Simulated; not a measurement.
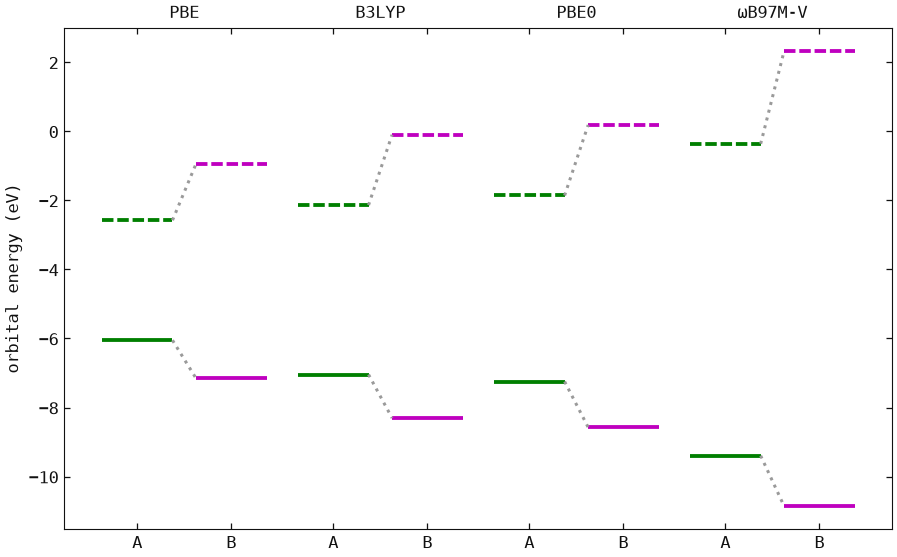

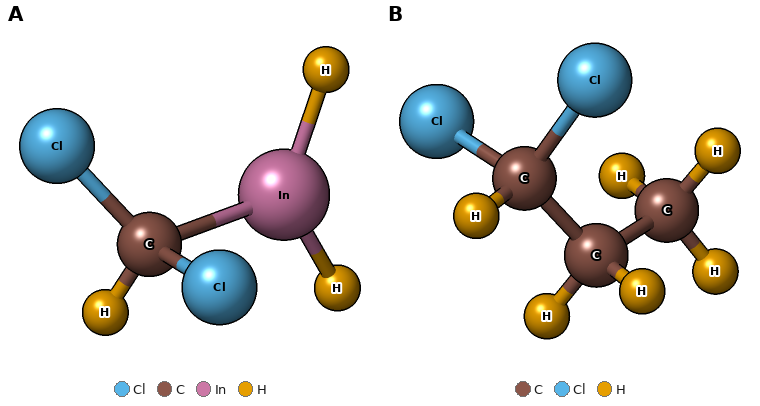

One change: A, CH₃Cl₂In (SMILES Cl[CH](Cl)[InH2]), becomes B, C₃H₆Cl₂ (SMILES CCC(Cl)Cl). InH₂ on C is replaced by C₂H₅. HOMO (solid) and LUMO (dashed) computed in def2-TZVPP at PBE0-D4/def2-TZVP geometries, both minima by their frequencies, gas phase. Empty levels above zero depend strongly on the basis.

What does the change do to HOMO and LUMO?

Answer. PBE: the HOMO falls by 1.10 eV, the LUMO rises by 1.63 eV, and the separation goes from 3.48 to 6.21 eV. B3LYP: the HOMO falls by 1.26 eV, the LUMO rises by 2.04 eV, and the separation goes from 4.91 to 8.20 eV. PBE0: the HOMO falls by 1.32 eV, the LUMO rises by 2.04 eV, and the separation goes from 5.39 to 8.75 eV. ωB97M-V: the HOMO falls by 1.47 eV, the LUMO rises by 2.70 eV, and the separation goes from 9.03 to 13.20 eV.

Do the functionals agree on the effect?

Answer. They agree on the direction for both levels; the HOMO shift lies between −1.47 and −1.10 eV and the LUMO shift between 1.63 and 2.70 eV, while the separations themselves differ by up to 7.0 eV between functionals.

Known limits of this run: core potentials past krypton; spin-orbit coupling is left out, and with In it can shift these values; one conformer of each flexible molecule.
